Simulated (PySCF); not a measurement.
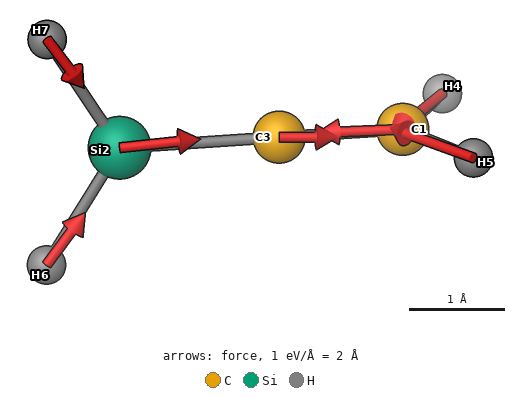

Starting geometry of C$_{2}$H$_{4}$Si with the computed forces as red arrows. The picture is a ball-and-stick view, seen at a tilt.

Computed with RKS PBE0-D4/def2-TZVP, density fitting (PySCF). 

> Is this structure relaxed? If not, where do the atoms go?

It isn't relaxed: the largest force vector, on H atoms, is 0.63 eV/Å. The final displacements follow the starting forces only in part (cosine between the two patterns 0.80). H6 moves most after the best rigid fit: 0.039 Å. By element the largest moves are H 0.039 Å, C 0.021 Å, Si 0.020 Å. Near-neighbour distances that change, for instance: Si2–C3 1.706 → 1.683 Å, Si2–H6 1.493 → 1.474 Å, C1–H4 1.108 → 1.090 Å, C1–C3 1.322 → 1.304 Å. Over 6 geometry steps the energy falls by 3.81 kJ/mol. Cost: 35 s on 2 threads of Intel Xeon 6975P-C, on a shared host.
